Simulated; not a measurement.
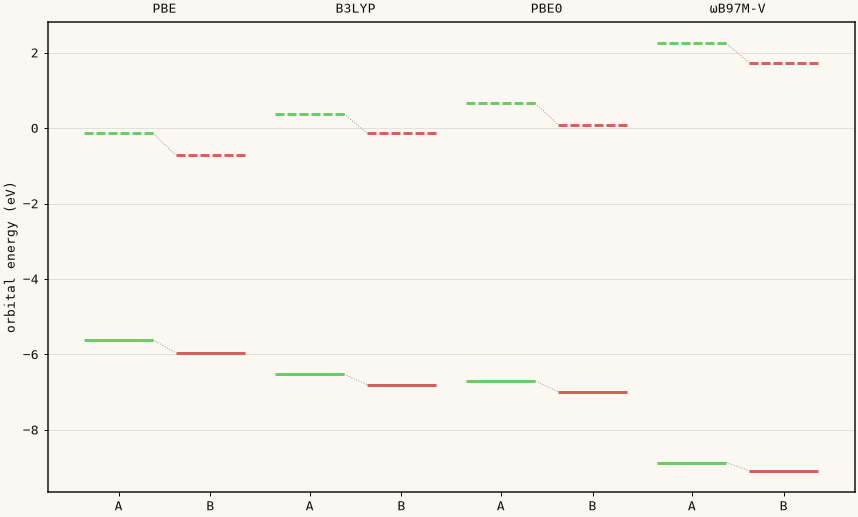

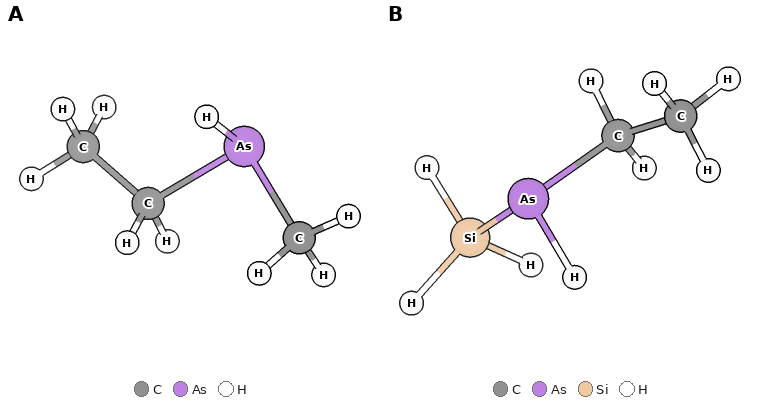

One change: A, C₃H₉As (SMILES CC[AsH]C), becomes B, C₂H₉AsSi (SMILES CC[AsH][SiH3]). CH₃ on As is replaced by SiH₃. HOMO (solid) and LUMO (dashed) computed in def2-TZVPP at PBE0-D4/def2-TZVP geometries, both minima by their frequencies, gas phase. Empty levels above zero depend strongly on the basis.

**What does the change do to HOMO and LUMO?**

PBE: the HOMO falls by 0.34 eV, the LUMO falls by 0.58 eV, and the separation goes from 5.48 to 5.24 eV. B3LYP: the HOMO falls by 0.28 eV, the LUMO falls by 0.51 eV, and the separation goes from 6.90 to 6.67 eV. PBE0: the HOMO falls by 0.30 eV, the LUMO falls by 0.57 eV, and the separation goes from 7.36 to 7.08 eV. ωB97M-V: the HOMO falls by 0.21 eV, the LUMO falls by 0.51 eV, and the separation goes from 11.11 to 10.82 eV.

**Do the functionals agree on the effect?**

They agree on the direction for both levels; the HOMO shift lies between −0.34 and −0.21 eV and the LUMO shift between −0.58 and −0.51 eV, while the separations themselves differ by up to 5.6 eV between functionals.

Known limits of this run: one conformer of each flexible molecule.
